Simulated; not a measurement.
CH3Cl3Ti (SMILES [CH3][Ti]([Cl])([Cl])[Cl])

| atom | x (Å) | y (Å) | z (Å) |
| --- | --- | --- | --- |
| C | -0.7406 | -0.2098 | 0.7581 |
| Ti | 0.6522 | 0.1654 | -0.6587 |
| Cl | 2.2047 | -1.3245 | -0.3299 |
| Cl | -0.3940 | -0.0712 | -2.5527 |
| Cl | 1.3085 | 2.2052 | -0.2759 |
| H | -1.1123 | -1.2288 | 0.6178 |
| H | -0.2723 | -0.1060 | 1.7409 |
| H | -1.5540 | 0.5124 | 0.6445 |

Geometry: PBE0-D4/def2-TZVP.

Method: RKS PBE0-D4/def2-TZVPP.

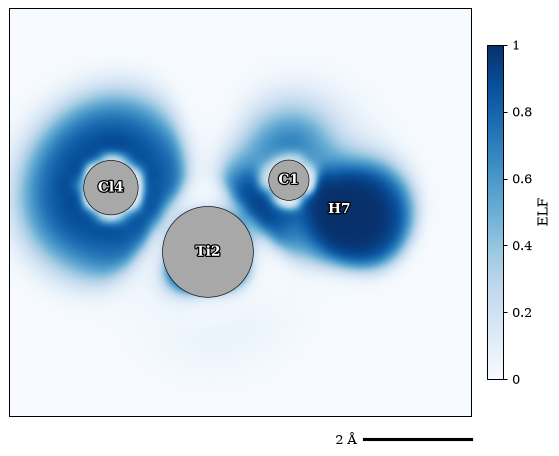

Figure 1. Electron localisation function on the plane of atoms C1, Ti2 and Cl4. Grey discs cover the atomic cores.

Question: What do the fields say about this system?

Answer:
- Atoms in the plane: C, Ti, Cl and H.
- C–Ti (2.02 Å): the ELF peaks at about 0.90 in the valence shell of C, 0.7 Å from its nucleus, and is about 0.65 at the midpoint.
- Ti–Cl (2.18 Å): the ELF peaks at about 0.85 in the valence shell of Cl, 0.8 Å from its nucleus, and is about 0.45 at the midpoint.
- C–H (1.09 Å): the ELF climbs to about 1 towards the hydrogen, as it does in any bond to H; a covalent bond by its length.

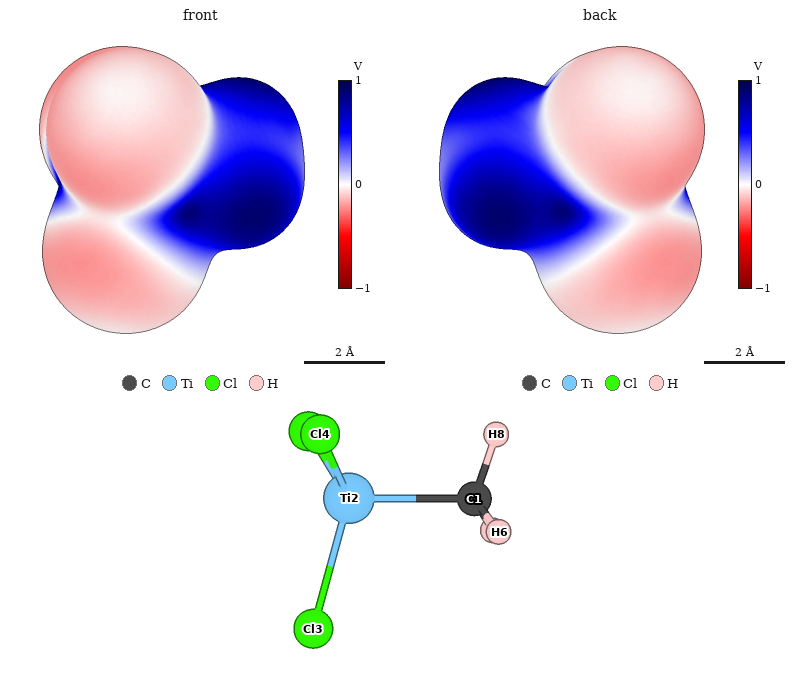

Figure 2. The electrostatic potential painted on the density surface at 0.001 e/bohr³, seen from the front and from behind; the colour scale runs from red (negative) to blue (positive). The bare structure is drawn below in the same view.

Question: Where is the surface potential most negative and most positive?

Answer: The most negative region (about −0.2 V) lies over Cl3, Cl4 and Cl5, the most positive (about +0.9 V, or +21 kcal/mol for a unit charge) over Ti2, H6, H7 and H8.

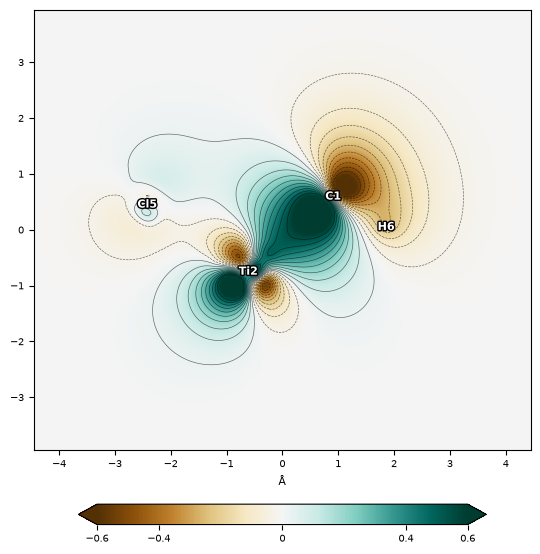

Figure 3. The HOMO on the plane of atoms C1, Ti2 and Cl5 (values in Å⁻³ᐟ²; the overall sign is arbitrary).

Question: What is the character of this orbital?

Answer: It lies mainly on C1 (about 50 %) and Ti2 (about 35 %). Its energy is −8.94 eV.

Cost: a run of the PBE0-D4/def2-TZVPP single point behind this (8 atoms in its input) needed 4.3 s on 4 threads of AMD EPYC 7R43. Command: `dft run in.yaml --threads 4 --pin off --events-out ev --progress --plain --max-ram 10444MiB`. The host was shared, and the program was a development build.
